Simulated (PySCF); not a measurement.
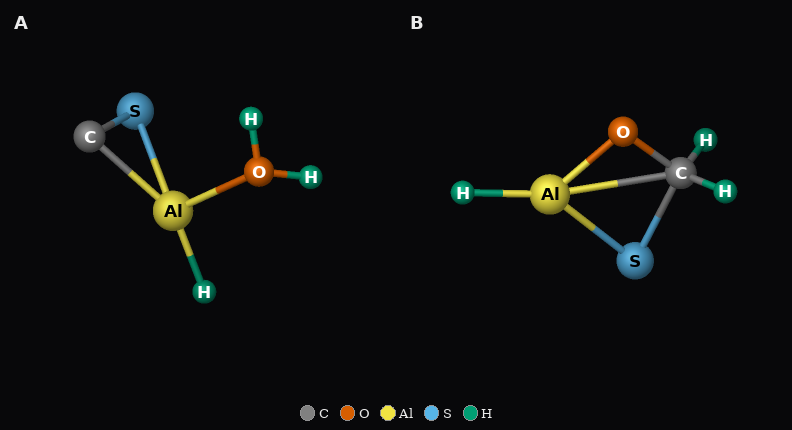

2 stationary structures of one formula. Geometries: PBE0-D4/def2-TZVP. Electronic energies: RHF-CCSD(T) (frozen core)/def2-TZVPP (PySCF 2.14.0), without zero-point energy. No frequency run is at hand to confirm each as a minimum. Each is one conformer, not always the lowest.

Rank them by energy, lowest first.

Answer. B is lowest (Cs); A lies 3.760 eV above it (C1).

Give E(B) − E(A) in eV at these levels too: PBE-D4/def2-TZVPP; ωB97M-V/def2-TZVPP; PBE0-D4/def2-TZVPP; r2SCAN-D4/def2-TZVPP; PBE0-D4/def2-TZVP; RHF-CCSD(T) (frozen core)/def2-TZVPP; B3LYP-D4/def2-TZVPP.

```tsv
level	E(B) − E(A) (eV)
PBE-D4/def2-TZVPP	−3.804
ωB97M-V/def2-TZVPP	−3.837
PBE0-D4/def2-TZVPP	−3.946
r2SCAN-D4/def2-TZVPP	−3.887
PBE0-D4/def2-TZVP	−4.005
RHF-CCSD(T) (frozen core)/def2-TZVPP	−3.760
B3LYP-D4/def2-TZVPP	−3.860
```

Cost: 14 timed runs behind this (inputs of 7 atoms) took 9.4 s to 5.5 min of wall time each (median 22 s), on 2 threads of AMD EPYC 7B13. The hosts were shared with other jobs, which can slow a run.
